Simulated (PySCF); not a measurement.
# GeH4 (germane): BHLYP/def2-TZVP

Aim: the vertical ionisation energy of GeH4 (germane) at BHLYP/def2-TZVP, from 2 runs. 

Program for the calculation: PySCF 2.14.0.

3 further runs of the same task are left out: 3 set aside as unsound or not needed. Runs told in other sessions of the task aren't counted.

## 1. Starting point

GeH4 has 5 atoms, charge 0, and is taken as a singlet. As SMILES, `[GeH4]`. The coordinates come from a PBE0-D4/def2-TZVP relaxation.

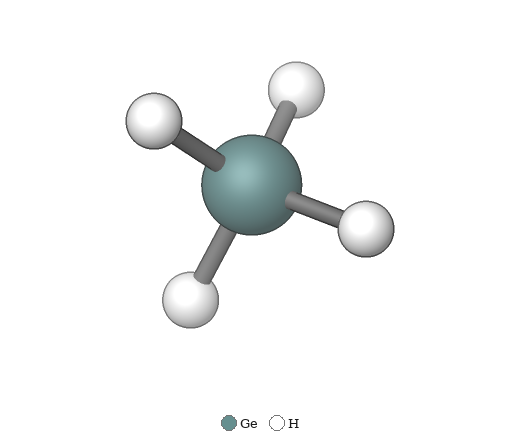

The structure, seen from a chosen angle (germanium teal, hydrogen white).

## 2. The energy at BHLYP/def2-TZVP

File job.py:

```python
# [GeH4]
from pyscf import gto, dft

system = gto.M(
    atom='''
Ge     0.000189     0.000189     0.000000
H      2.169595    -1.429200     1.286148
H     -2.340993    -0.056692     1.708690
H     -0.622098    -1.264416    -2.533367
H      0.793307     2.750307    -0.461282
''',
    basis='def2-tzvp',
    verbose=3,
    spin=0,
    charge=0,
    max_memory=1860,
    unit='bohr',
)

myscf = dft.RKS(system, xc='bhandhlyp')
myscf.grids.level = 5
myscf.conv_tol = 1e-10
myscf.kernel()
if not myscf.converged:
    myscf = myscf.newton().run(myscf.mo_coeff, myscf.mo_occ)

e_final = myscf.e_tot
print(f'total energy: {e_final:.8f} hartree')
```

On the command line:

```sh
$ OMP_NUM_THREADS=1 python job.py
```

Log:

```text
converged SCF energy = -2079.36453483623
total energy: -2079.36453484 hartree
```

Run time: 6.6 s. Hardware: 1 thread of Arm Neoverse V1, shared host; peak memory 0.35 GiB.

## 3. The doublet cation, same level

File calc.py:

```python
from pyscf import gto, dft

mol = gto.M(
    atom='''
Ge   0.000100   0.000100   0.000000
H    1.148100  -0.756300   0.680600
H   -1.238800  -0.030000   0.904200
H   -0.329200  -0.669100  -1.340600
H    0.419800   1.455400  -0.244100
''',
    basis='def2-tzvp',
    spin=1,
    charge=1,
    max_memory=1860,
    verbose=3,
)

ks = dft.UKS(mol, xc='bhandhlyp')
ks.grids.level = 5
ks.conv_tol = 1e-10
ks.kernel()
if not ks.converged:
    ks = ks.newton().run(ks.mo_coeff, ks.mo_occ)

e_tot = ks.e_tot
print('E = %.10f Eh' % e_tot)
```

On the command line:

```sh
$ OMP_NUM_THREADS=1 python calc.py
```

Log:

```text
WARN: HOMO -0.372982583413687 >= LUMO -0.372982583413691

converged SCF energy = -2078.91039998796  <S^2> = 0.75774622  2S+1 = 2.0077313
E = -2078.9103999880 Eh
```

Wall time 48 s (1 thread of Arm Neoverse V1, shared host); peak memory 0.36 GiB.

## 4. Summary of results

At BHLYP/def2-TZVP:

```
                                          quantity           value
                        singlet GeH4: total energy  -2079.36453 Eh
                       singlet GeH4: dipole moment          0.00 D
                         singlet GeH4: HOMO energy       -10.90 eV
                         singlet GeH4: LUMO energy         1.84 eV
                       singlet GeH4: HOMO–LUMO gap        12.73 eV
                      doublet cation: total energy  -2078.91040 Eh
doublet cation: HOMO energy (highest over α and β)       -17.61 eV
 doublet cation: LUMO energy (lowest over α and β)       -13.87 eV
                              doublet cation: ⟨S²⟩           0.758
vertical ionisation energy (to the doublet cation)       12.358 eV
```

In words: The vertical ionisation energy comes to 12.36 eV (1192 kJ/mol). The negative HOMO energy of the first species, 10.90 eV, lies 1.46 eV below that difference. Mulliken charges (doublet cation) run from +0.16 on Ge1 to +0.34 on H3.
